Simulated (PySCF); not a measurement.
**C3H6N2OSi: runs on many settings**

Aim: see how C3H6N2OSi (`[SiH3]Oc1cnc[nH]1`) answers to the choice of functional, basis, grid and SCF options.

Computed with PySCF 2.14.0, with density-fitted response routines of our own, on a single molecule in the gas phase. Atoms count from 0, in the outputs and in this text.

## (1) Starting geometry

13 atoms, charge 0, multiplicity 1; geometry from: GFN2-xTB.

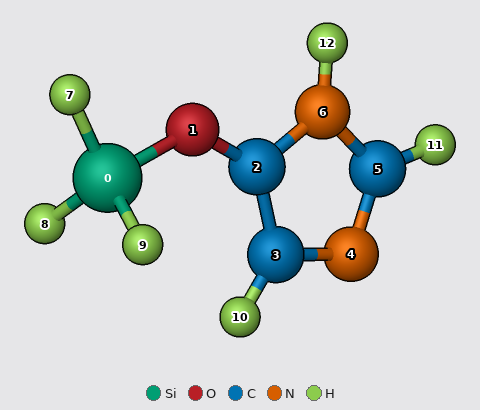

The starting geometry (silicon teal, oxygen red, carbon blue, nitrogen orange, hydrogen green), atoms numbered; sticks join atoms by distance.

## (2) Nuclear shieldings: PBE0/pcSseg-1

What the job is given:

```
{"job": {"kind": "nmr", "xc": "PBE0", "basis": "pcSseg-1"}, "charge": 0, "multiplicity": 1}
Si     2.414469    -0.011545     0.404563
O      0.935903    -0.705945     0.365055
C     -0.260267    -0.180734     0.090293
C     -0.689275     1.071417    -0.247770
N     -2.040094     1.059775    -0.421133
C     -2.426120    -0.159675    -0.196598
N     -1.379305    -0.969875     0.122721
H      3.176402    -1.195268     0.770691
H      2.757120     0.533771    -0.908155
H      2.451672     1.052871     1.406388
H     -0.112928     1.964527    -0.374530
H     -3.437735    -0.506774    -0.249640
H     -1.394228    -1.952057     0.341793
```

Method: GIAO PBE0/pcSseg-1 NMR shielding, non-relativistic, gas phase.

The run is started by

```
OMP_NUM_THREADS=1 python probes_run.py task.json out
```

This one command runs all jobs of the session in turn.

The log of the run:

```text
coarse grid: 11816 points
cycle   1  E = -591.5104413460  dE =  1.433e+00  |g| = 6.758e-01  |ddm| = 3.408e+00
cycle   2  E = -591.3881326697  dE =  1.223e-01  |g| = 1.042e+00  |ddm| = 1.362e+00
cycle   3  E = -591.5994308411  dE = -2.113e-01  |g| = 1.267e-01  |ddm| = 8.498e-01
cycle   4  E = -591.6020317738  dE = -2.601e-03  |g| = 5.770e-02  |ddm| = 1.083e-01
cycle   5  E = -591.6026592560  dE = -6.275e-04  |g| = 1.566e-02  |ddm| = 5.136e-02
cycle   6  E = -591.6027089703  dE = -4.971e-05  |g| = 5.424e-03  |ddm| = 1.734e-02
cycle   7  E = -591.6027150532  dE = -6.083e-06  |g| = 1.423e-03  |ddm| = 4.958e-03
final grid: 110976 points
cycle   8  E = -591.6499991990  dE = -2.094e-05  |g| = 1.031e-02  |ddm| = 2.562e-02
cycle   9  E = -591.6499679610  dE =  3.124e-05  |g| = 1.641e-02  |ddm| = 1.877e-02
cycle  10  E = -591.6500189230  dE = -5.096e-05  |g| = 1.307e-03  |ddm| = 1.262e-02
cycle  11  E = -591.6500192943  dE = -3.713e-07  |g| = 3.656e-04  |ddm| = 1.356e-03
cycle  12  E = -591.6500193184  dE = -2.412e-08  |g| = 1.520e-04  |ddm| = 3.578e-04
cycle  13  E = -591.6500193233  dE = -4.897e-09  |g| = 3.703e-05  |ddm| = 1.372e-04
cycle  14  E = -591.6500193236  dE = -2.382e-10  |g| = 1.489e-05  |ddm| = 3.332e-05
converged SCF energy = -591.6500193236

GIAO shielding tensors (ppm)
atom      isotropic    diamagn.    paramagn.     s11        s22        s33       span
  0 Si     384.969     880.199    -495.231    345.739    347.524    461.643    115.905
  1 O      272.146     399.010    -126.865    188.233    278.467    349.736    161.503
  2 C       38.073     249.679    -211.606    -26.615     49.800     91.036    117.651
  3 C       77.712     256.815    -179.102     22.937     71.762    138.437    115.500
  4 N      -33.280     330.006    -363.287   -252.752    -97.729    250.641    503.393
  5 C       58.441     250.655    -192.213    -20.024     75.502    119.846    139.870
  6 N       93.155     328.197    -235.042      8.312    115.267    155.886    147.575
  7 H       26.692      29.286      -2.594     22.655     25.586     31.835      9.181
  8 H       26.558      29.657      -3.098     23.692     24.719     31.264      7.572
  9 H       26.560      29.538      -2.978     23.696     24.720     31.263      7.567
 10 H       25.253      33.017      -7.764     21.971     25.658     28.131      6.161
 11 H       24.732      28.190      -3.458     20.727     25.106     28.363      7.636
 12 H       23.824      32.718      -8.894     19.336     23.992     28.143      8.806
```

Run time: 15 s. Hardware: 1 thread of Arm Neoverse V2, shared host; peak memory 0.71 GiB.

The references, computed at this level on geometries of the same kind, shield at (ppm): 1H TMS 31.72, 13C TMS 186.9, 29Si TMS 349.2, 15N NH3 267.7, 17O H2O 336.1. Their shielding less the atom's gives the shift. The references are single molecules in the gas phase, so shifts against H2O, NH3, PH3, H3PO4 or CFCl3 are not on the usual liquid scales and can be off by tens of ppm. Atoms listed in one row are averaged.

| atoms | environment | σ (ppm) | δ (ppm) | δ scaled to CDCl3 |
| --- | --- | --- | --- | --- |
| C2 | aromatic carbon bearing oxygen | 38.1 | 148.9 | 143.4 |
| C5 | aromatic CH between two ring heteroatoms | 58.4 | 128.5 | 123.5 |
| C3 | aromatic CH next to a ring nitrogen | 77.7 | 109.2 | 104.7 |
| H12 | hydrogen on a pyrrole-type ring nitrogen | 23.82 | 7.89 | – |
| H11 | hydrogen on an aromatic CH between two ring heteroatoms | 24.73 | 6.99 | 6.69 |
| H10 | hydrogen on an aromatic CH next to a ring nitrogen | 25.25 | 6.46 | 6.20 |
| H7, H8, H9 | hydrogen on a silicon bonded to O | 26.60 | 5.11 | – |
| Si0 | silicon bonded to O, 3 H | 385.0 | -35.8 | – |
| O1 | oxygen bonded to C, Si | 272.1 | 63.9 | – |
| N4 | pyridine-type nitrogen of an azole | -33.3 | 301.0 | – |
| N6 | pyrrole-type ring nitrogen | 93.2 | 174.6 | – |

The scaled column applies a straight-line fit of computed shieldings to shifts measured in CDCl3 (root-mean-square error 0.16 ppm for H, 1.9 ppm for C).

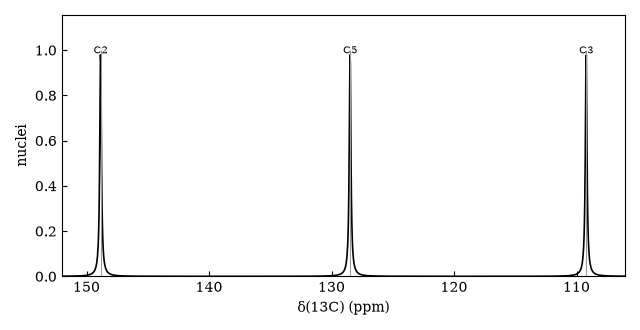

13C lines at the computed shifts, without couplings. Lines are broadened to a width of 0.16 ppm (Lorentzian).

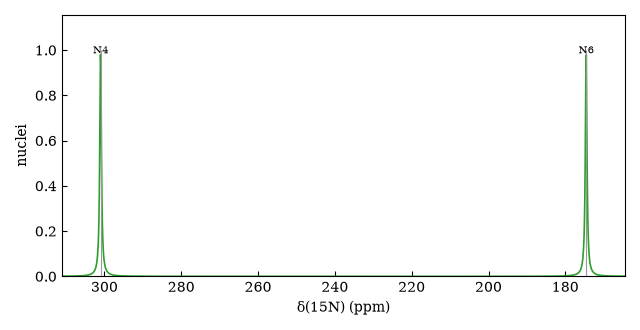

15N lines at the computed shifts, without couplings. Lines are broadened to a width of 0.51 ppm (Lorentzian).

The run also stored atomic charges by several schemes (e):

| atoms | Mulliken | IAO | Hirshfeld | ESP fit |
| --- | --- | --- | --- | --- |
| Si0 | 0.69 | 0.88 | 0.40 | 0.60 |
| O1 | -0.61 | -0.58 | -0.20 | -0.39 |
| C2 | 0.46 | 0.23 | 0.09 | 0.26 |
| C3 | -0.06 | -0.18 | -0.08 | -0.04 |
| N4 | -0.41 | -0.32 | -0.21 | -0.51 |
| C5 | 0.27 | 0.02 | 0.03 | 0.16 |
| N6 | -0.45 | -0.27 | -0.08 | -0.36 |

ESP fit charges:

Si0 0.60; O1 -0.39; C2 0.26; C3 -0.04; N4 -0.51; C5 0.16; N6 -0.36; H7 -0.10; H8 -0.12; H9 -0.12; H10 0.14; H11 0.12; H12 0.34

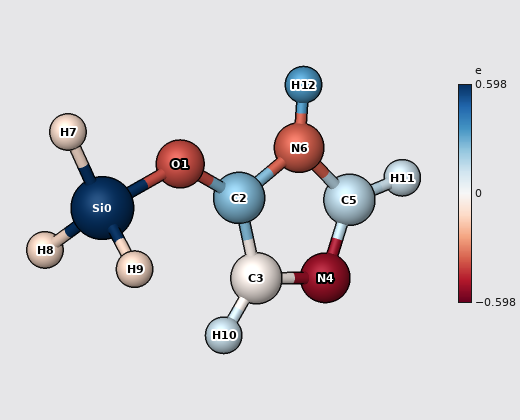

ESP fit charges, as colours on the atoms.

Mayer bond orders: Si0–O1 0.90, O1–C2 0.96, C2–C3 1.54, C3–N4 1.31, N4–C5 1.65, C5–N6 1.14, N6–C2 1.11.

Ring of atoms C2, C3, N4, C5, N6: NICS(0) -13.5, NICS(1) -10.2, NICS(1)zz -27.4 ppm (means of both faces).

## (3) TDDFT and polarisability: PBE0/def2-SVPD

Settings changed since step 2:

```diff
@@ -1,2 +1,2 @@
-{"job": {"kind": "nmr", "xc": "PBE0", "basis": "pcSseg-1"}, "charge": 0, "multiplicity": 1}
+{"job": {"kind": "uv", "xc": "PBE0", "basis": "def2-SVPD", "nstates": 6, "ntriplets": 2}, "charge": 0, "multiplicity": 1}
 Si     2.414469    -0.011545     0.404563
```

Method: TDDFT PBE0/def2-SVPD, vertical, gas phase, core orbitals frozen in the response.

The log of the run:

```text
coarse grid: 11816 points
cycle   1  E = -591.2371932465  dE =  1.374e+00  |g| = 6.452e-01  |ddm| = 6.052e+00
cycle   2  E = -591.1086229876  dE =  1.286e-01  |g| = 1.023e+00  |ddm| = 3.619e+00
cycle   3  E = -591.3236243720  dE = -2.150e-01  |g| = 1.224e-01  |ddm| = 2.582e+00
cycle   4  E = -591.3261178394  dE = -2.493e-03  |g| = 5.818e-02  |ddm| = 2.246e-01
cycle   5  E = -591.3267825025  dE = -6.647e-04  |g| = 1.494e-02  |ddm| = 1.136e-01
cycle   6  E = -591.3268304971  dE = -4.799e-05  |g| = 5.565e-03  |ddm| = 3.479e-02
cycle   7  E = -591.3268372546  dE = -6.757e-06  |g| = 1.305e-03  |ddm| = 9.946e-03
final grid: 110976 points
cycle   8  E = -591.4032803936  dE = -2.007e-05  |g| = 9.305e-03  |ddm| = 9.695e-02
cycle   9  E = -591.4032512590  dE =  2.913e-05  |g| = 1.513e-02  |ddm| = 4.229e-02
cycle  10  E = -591.4032980085  dE = -4.675e-05  |g| = 1.206e-03  |ddm| = 2.441e-02
cycle  11  E = -591.4032983464  dE = -3.378e-07  |g| = 3.307e-04  |ddm| = 2.121e-03
cycle  12  E = -591.4032983673  dE = -2.099e-08  |g| = 1.372e-04  |ddm| = 7.956e-04
cycle  13  E = -591.4032983715  dE = -4.116e-09  |g| = 3.690e-05  |ddm| = 4.338e-04
cycle  14  E = -591.4032983717  dE = -2.559e-10  |g| = 1.491e-05  |ddm| = 9.189e-05
converged SCF energy = -591.4032983717

Static polarisability (au): isotropic 75.648, principal 54.767 74.982 97.193

Singlet excitations
state   eV       nm        f      main configurations
  1   4.9989    248.0   0.00068   H->L 0.99
  2   5.8335    212.5   0.00001   H->L+1 0.80, H->L+3 0.19
  3   6.1889    200.3   0.01101   H->L+3 0.81, H->L+1 0.18
  4   6.2019    199.9   0.26102   H->L+2 0.96
  5   6.3129    196.4   0.00079   H->L+4 0.98
  6   6.6788    185.6   0.00290   H-1->L+2 0.85, H-1->L+5 0.08

Triplet excitations (Tamm-Dancoff, eV): 4.4614 4.9078
```

It took 23 s on 1 thread of Arm Neoverse V2, shared host; peak memory 0.81 GiB.

The orbitals next to the gap, with their largest atomic shares:

| orbital | eV | atoms |
| --- | --- | --- |
| HOMO−3 | -9.73 | Si0 31 %, H8 20 %, H9 19 % |
| HOMO−2 | -8.23 | N6 34 %, N4 31 %, C3 16 % |
| HOMO−1 | -7.66 | N4 64 %, C3 11 %, C5 9 % |
| HOMO | -6.21 | C3 23 %, C2 22 %, C5 20 % |
| LUMO | -0.13 | Si0 41 %, H9 12 %, H8 12 % |
| LUMO+1 | 0.61 | Si0 45 %, H12 8 %, H9 8 % |
| LUMO+2 | 0.75 | C5 22 %, N6 16 %, N4 15 % |

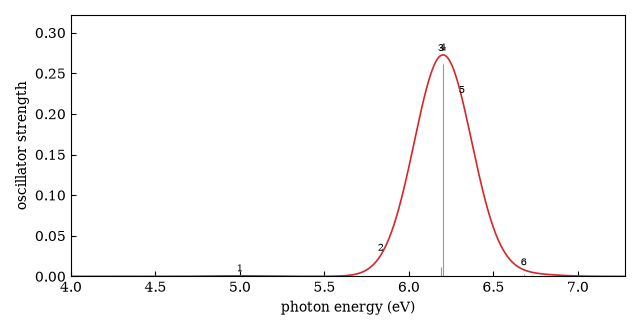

Absorption spectrum from the 6 singlet states computed; above the last one it falls off for lack of states. Lines are broadened to a width of 0.40 eV (Gaussian).

Further results of this job:

| property | computed |
| --- | --- |
| dipole moment (D) | 3.27 |
| polarisability (Å³) | 11.21 |
| HOMO–LUMO gap (eV) | 6.08 |
| −ε(HOMO) (eV) | 6.21 |

## (4) Indirect couplings: PBE0/6-31G*

Settings changed since step 3:

```diff
@@ -1,2 +1,2 @@
-{"job": {"kind": "uv", "xc": "PBE0", "basis": "def2-SVPD", "nstates": 6, "ntriplets": 2}, "charge": 0, "multiplicity": 1}
+{"job": {"kind": "j", "xc": "PBE0", "basis": "6-31G*"}, "charge": 0, "multiplicity": 1}
 Si     2.414469    -0.011545     0.404563
```

With the program's defaults for keys left out, this is: PBE0/6-31G* indirect spin-spin coupling, non-relativistic, gas phase.

The log of the run:

```text
coarse grid: 11816 points
cycle   1  E = -591.6403637956  dE =  1.447e+00  |g| = 6.595e-01  |ddm| = 3.715e+00
cycle   2  E = -591.5231270545  dE =  1.172e-01  |g| = 1.007e+00  |ddm| = 1.488e+00
cycle   3  E = -591.7311734308  dE = -2.080e-01  |g| = 1.248e-01  |ddm| = 9.260e-01
cycle   4  E = -591.7339319288  dE = -2.758e-03  |g| = 5.562e-02  |ddm| = 1.298e-01
cycle   5  E = -591.7345362156  dE = -6.043e-04  |g| = 1.580e-02  |ddm| = 5.681e-02
cycle   6  E = -591.7345922520  dE = -5.604e-05  |g| = 4.645e-03  |ddm| = 1.868e-02
cycle   7  E = -591.7345967458  dE = -4.494e-06  |g| = 1.448e-03  |ddm| = 4.926e-03
final grid: 110976 points
cycle   8  E = -591.6662200306  dE = -1.742e-05  |g| = 9.009e-03  |ddm| = 2.036e-02
cycle   9  E = -591.6661968675  dE =  2.316e-05  |g| = 1.395e-02  |ddm| = 1.916e-02
cycle  10  E = -591.6662372266  dE = -4.036e-05  |g| = 1.273e-03  |ddm| = 1.225e-02
cycle  11  E = -591.6662375940  dE = -3.673e-07  |g| = 3.146e-04  |ddm| = 1.386e-03
cycle  12  E = -591.6662376128  dE = -1.877e-08  |g| = 1.393e-04  |ddm| = 3.723e-04
cycle  13  E = -591.6662376171  dE = -4.299e-09  |g| = 3.190e-05  |ddm| = 1.393e-04
cycle  14  E = -591.6662376172  dE = -1.744e-10  |g| = 1.528e-05  |ddm| = 3.524e-05
converged SCF energy = -591.6662376172

Indirect spin-spin couplings (Hz)
  i      j    bonds     total        FC       PSO       DSO        SD
  0 Si   1 O    1     -6.457    -2.581    -4.174     0.058     0.240
  0 Si   2 C    2     -1.818    -2.074     0.236     0.034    -0.014
  0 Si   3 C    3     -1.301    -1.304     0.042    -0.003    -0.035
  0 Si   6 N    3      1.422     1.292     0.091    -0.025     0.065
  0 Si   7 H    1   -203.792  -204.256     1.292    -0.279    -0.550
  0 Si   8 H    1   -187.839  -188.215     1.202    -0.280    -0.546
  0 Si   9 H    1   -187.822  -188.197     1.202    -0.280    -0.546
  0 Si  11 H    5     -0.498    -0.591    -0.122     0.231    -0.016
  0 Si  12 H    4      0.275     0.250    -0.137     0.234    -0.073
  1 O    2 C    1     -6.052    -7.716     1.871    -0.208         -
  1 O    3 C    2      1.294    -0.168     1.453     0.008         -
  1 O    4 N    3     -0.701    -0.400    -0.210    -0.020    -0.071
  1 O    5 C    3     -2.271    -2.634     0.315     0.048         -
  1 O    6 N    2      4.577     5.034    -0.547     0.006     0.085
  1 O    7 H    2    -14.398   -14.363    -0.034    -0.001         -
  1 O    8 H    2     -3.029    -3.178    -0.001     0.150         -
  1 O    9 H    2     -3.016    -3.165    -0.001     0.150         -
  1 O   10 H    3      0.658     0.413     0.191     0.053         -
  1 O   11 H    4     -0.375    -0.572    -0.010     0.208         -
  1 O   12 H    3      0.675     0.493     0.222    -0.041         -
  2 C    3 C    1    100.213   105.677    -5.829     0.364         -
  2 C    4 N    2      1.779     1.353     0.128    -0.007     0.306
  2 C    5 C    2      9.188     8.759     0.393     0.036         -
  2 C    6 N    1    -29.547   -31.738     2.511    -0.149    -0.170
  2 C    7 H    3      5.938     6.256     0.103    -0.422         -
  2 C    8 H    3     -0.473    -0.371    -0.078    -0.024         -
  2 C    9 H    3     -0.468    -0.366    -0.078    -0.023         -
  2 C   10 H    2      9.645    10.631    -0.774    -0.213         -
  2 C   11 H    3      3.128     3.323     0.365    -0.559         -
  2 C   12 H    2      1.327     2.287    -0.507    -0.453         -
  3 C    4 N    1     -5.964    -8.959     3.348    -0.108    -0.245
  3 C    5 C    2     -6.675    -6.738     0.074    -0.010         -
  3 C    6 N    2     -8.966    -8.708    -0.098    -0.008    -0.152
  3 C    7 H    4     -0.535    -0.293     0.091    -0.333         -
  3 C    8 H    4      0.208     0.180    -0.097     0.125         -
  3 C    9 H    4      0.212     0.183    -0.097     0.125         -
  3 C   10 H    1    183.382   182.110     0.065     1.206         -
  3 C   11 H    3      8.392     8.798     0.270    -0.676         -
  3 C   12 H    3      4.860     5.169     0.448    -0.757         -
  4 N    5 C    1     -9.113   -12.971     5.005    -0.101    -1.046
  4 N    6 N    2     -0.681    -0.236    -0.580    -0.005     0.140
  4 N   10 H    2     -7.606    -8.286     0.565     0.125    -0.010
  4 N   11 H    2     -8.483    -9.363     0.693     0.195    -0.007
  4 N   12 H    3      0.837     0.374     0.101     0.330     0.032
  5 C    6 N    1    -18.590   -21.067     2.732    -0.123    -0.133
  5 C   10 H    3     10.512    10.826     0.352    -0.667         -
  5 C   11 H    1    201.543   200.522    -0.152     1.174         -
  5 C   12 H    2      3.717     4.837    -0.474    -0.646         -
  6 N   10 H    3     -1.865    -1.975    -0.131     0.240     0.001
  6 N   11 H    2     -7.691    -8.165     0.354     0.138    -0.016
  6 N   12 H    1    -88.274   -85.828    -1.727    -0.501    -0.218
  7 H    8 H    2      7.631     9.816     0.193    -2.379         -
  7 H    9 H    2      7.622     9.807     0.193    -2.378         -
  7 H   10 H    5     -0.822     0.172     0.349    -1.343         -
  7 H   11 H    6     -0.352     0.084     0.505    -0.941         -
  7 H   12 H    5     -0.171     0.022     0.214    -0.407         -
  8 H    9 H    2     11.883    13.741     0.121    -1.979         -
  8 H   10 H    5      0.579     0.133    -0.513     0.958         -
  8 H   11 H    6     -0.437    -0.043     0.527    -0.921         -
  8 H   12 H    5     -0.577    -0.052     0.556    -1.080         -
  9 H   10 H    5      0.579     0.136    -0.511     0.954         -
  9 H   11 H    6     -0.436    -0.043     0.527    -0.920         -
  9 H   12 H    5     -0.575    -0.053     0.555    -1.078         -
 10 H   11 H    4     -0.615     0.352     1.409    -2.376         -
 10 H   12 H    4      0.481     1.522     1.627    -2.668         -
 11 H   12 H    3     -0.114     0.532     0.480    -1.125         -
```

Wall time 16 s (1 thread of Arm Neoverse V2, shared host); peak memory 0.65 GiB.

The basis is not made for couplings: without tight functions at the nuclei these values are rough.

A choice of the couplings up to four bonds, sorted by the number of bonds, with means over like pairs; isotopes 13C, 1H, 15N, 17O, 29Si:

| pair | bonds | J (Hz) | Fermi contact (Hz) | dihedral (°) |
| --- | --- | --- | --- | --- |
| C5–H11 | 1 | 201.5 | 200.5 | – |
| Si0–H7 | 1 | -193.2 | -193.6 | – |
| C3–H10 | 1 | 183.4 | 182.1 | – |
| C2–C3 | 1 | 100.2 | 105.7 | – |
| N6–H12 | 1 | -88.3 | -85.8 | – |
| C2–N6 | 1 | -29.5 | -31.7 | – |
| C5–N6 | 1 | -18.6 | -21.1 | – |
| N4–C5 | 1 | -9.1 | -13.0 | – |
| Si0–O1 | 1 | -6.5 | -2.6 | – |
| C2–H10 | 2 | 9.6 | 10.6 | – |
| C2–C5 | 2 | 9.2 | 8.8 | – |
| H7–H8 | 2 | 9.0 | 11.1 | – |
| C3–N6 | 2 | -9.0 | -8.7 | – |
| N4–H11 | 2 | -8.5 | -9.4 | – |
| N6–H11 | 2 | -7.7 | -8.2 | – |
| N4–H10 | 2 | -7.6 | -8.3 | – |
| O1–H7 | 2 | -6.8 | -6.9 | – |
| C3–C5 | 2 | -6.7 | -6.7 | – |
| C5–H10 | 3 | 10.5 | 10.8 | 180 |
| C3–H11 | 3 | 8.4 | 8.8 | 180 |
| C3–H12 | 3 | 4.9 | 5.2 | 180 |
| C2–H11 | 3 | 3.1 | 3.3 | -180 |
| O1–C5 | 3 | -2.3 | -2.6 | 180 |
| N6–H10 | 3 | -1.9 | -2.0 | -180 |
| C2–H7 | 3 | 1.7 | 1.8 | – |
| Si0–N6 | 3 | 1.4 | 1.3 | -180 |
| Si0–C3 | 3 | -1.3 | -1.3 | 0 |

Means hide unlike values in this fixed geometry: O1–H7 from -14.4 to -3.0 Hz; C2–H7 from -0.5 to 5.9 Hz. They hold only if the pairs exchange fast.

The spin-dipole term was solved for some atoms only; pairs without it lack that part.

The response was solved for the nuclei of C, H, N, Si alone, so couplings that need other nuclei can be missing.

Quadrupole couplings from the field gradients of the same density:

| atom | isotope | eQq/h (MHz) | η |
| --- | --- | --- | --- |
| O1 | 17O | -9.214 | 0.24 |
| N4 | 14N | -3.985 | 0.03 |
| N6 | 14N | -3.118 | 0.20 |

Joined with the shifts from before (PBE0/pcSseg-1, unscaled), the couplings predict the line list below for 600 MHz.

1H NMR δ 7.89 (br s, 1H), 6.99 (s, 1H), 6.46 (s, 1H), 5.11 (s, 3H).

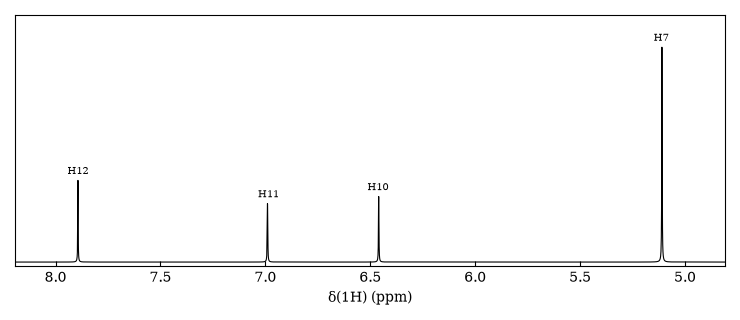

Simulated proton spectrum at 600 MHz, by exact diagonalisation of each spin system; lines 1.2 Hz wide, exchangeable protons uncoupled.

## (5) Nuclear shieldings: HF/pcSseg-0

Settings changed since step 4:

```diff
@@ -1,2 +1,2 @@
-{"job": {"kind": "j", "xc": "PBE0", "basis": "6-31G*"}, "charge": 0, "multiplicity": 1}
+{"job": {"kind": "nmr", "xc": "HF", "basis": "pcSseg-0", "pop": true}, "charge": 0, "multiplicity": 1}
 Si     2.414469    -0.011545     0.404563
```

With the program's defaults for keys left out, this is: GIAO HF/pcSseg-0 NMR shielding, non-relativistic, gas phase.

The log of the run:

```text
final grid: 110976 points
cycle   1  E = -588.5016309456  dE =  2.120e+00  |g| = 6.434e-01  |ddm| = 3.906e+00
cycle   2  E = -588.5905205438  dE = -8.889e-02  |g| = 3.797e-01  |ddm| = 1.189e+00
cycle   3  E = -588.6192415975  dE = -2.872e-02  |g| = 7.092e-02  |ddm| = 4.382e-01
cycle   4  E = -588.6209889011  dE = -1.747e-03  |g| = 2.443e-02  |ddm| = 1.289e-01
cycle   5  E = -588.6211675539  dE = -1.787e-04  |g| = 7.185e-03  |ddm| = 4.765e-02
cycle   6  E = -588.6211954368  dE = -2.788e-05  |g| = 3.588e-03  |ddm| = 1.605e-02
cycle   7  E = -588.6212029281  dE = -7.491e-06  |g| = 1.134e-03  |ddm| = 1.027e-02
cycle   8  E = -588.6212038052  dE = -8.771e-07  |g| = 3.461e-04  |ddm| = 3.035e-03
cycle   9  E = -588.6212039227  dE = -1.175e-07  |g| = 1.557e-04  |ddm| = 1.056e-03
cycle  10  E = -588.6212039407  dE = -1.806e-08  |g| = 4.458e-05  |ddm| = 4.682e-04
cycle  11  E = -588.6212039428  dE = -2.069e-09  |g| = 1.489e-05  |ddm| = 1.721e-04
cycle  12  E = -588.6212039429  dE = -1.501e-10  |g| = 5.490e-06  |ddm| = 4.677e-05
converged SCF energy = -588.6212039429

GIAO shielding tensors (ppm)
atom      isotropic    diamagn.    paramagn.     s11        s22        s33       span
  0 Si     460.454     875.719    -415.266    407.932    419.881    553.548    145.616
  1 O      332.137     411.365     -79.227    220.301    340.472    435.640    215.339
  2 C       38.492     241.111    -202.619    -48.571     52.380    111.667    160.239
  3 C       81.511     251.609    -170.098     16.300     72.188    156.045    139.745
  4 N      -61.898     345.128    -407.026   -345.523   -119.101    278.931    624.454
  5 C       51.406     249.700    -198.295    -52.555     72.240    134.532    187.087
  6 N      105.095     341.909    -236.814     19.129    113.685    182.471    163.342
  7 H       28.336      30.192      -1.856     23.302     27.289     34.416     11.114
  8 H       28.560      29.506      -0.946     24.639     27.136     33.906      9.267
  9 H       28.562      29.490      -0.928     24.642     27.137     33.906      9.264
 10 H       27.317      29.782      -2.465     24.199     27.581     30.170      5.971
 11 H       26.259      28.658      -2.398     23.183     25.416     30.179      6.995
 12 H       26.576      33.288      -6.711     21.517     25.162     33.049     11.532
```

Wall time 2.4 s (1 thread of Arm Neoverse V2, shared host).

This run: δ C2 164.0, C5 151.1, C3 121.0, Si0 -65.4, H11 7.72, H12 7.40 ppm.

(Continued in part 2 of 2.)
